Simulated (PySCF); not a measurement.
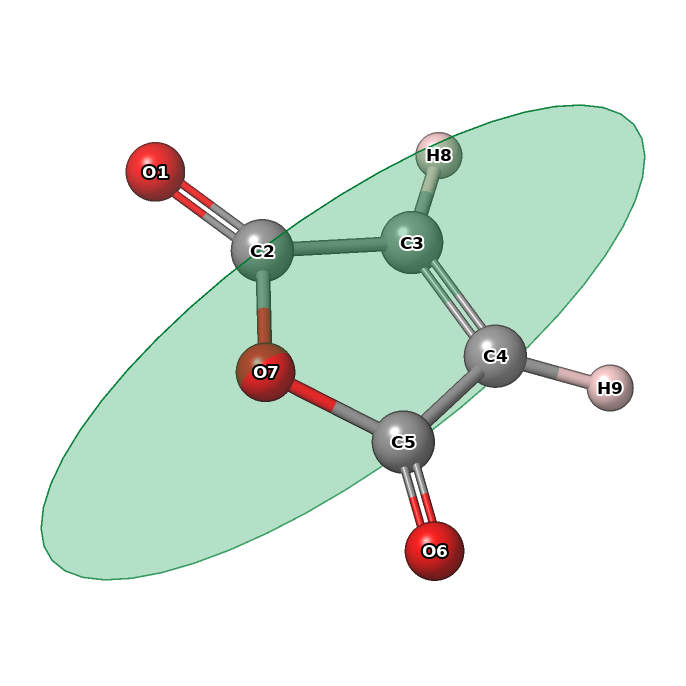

A disc through the centre of mass is drawn in. Atoms fade into the background with distance from the viewer. Computed geometry: PBE0-D3(BJ)/def2-SVP optimisation. No frequency run is at hand to confirm it as a minimum.

Is the plane of the disc a mirror plane of the structure?

Yes. The reflection leaves O7 in place and moves O1 ↔ O6; C2 ↔ C5; C3 ↔ C4; H8 ↔ H9. The point group is C2v.

Cost: the PBE0-D3(BJ)/def2-SVP geometry optimisation behind this (9 atoms in its input) took 15 s on one thread (processor not recorded).
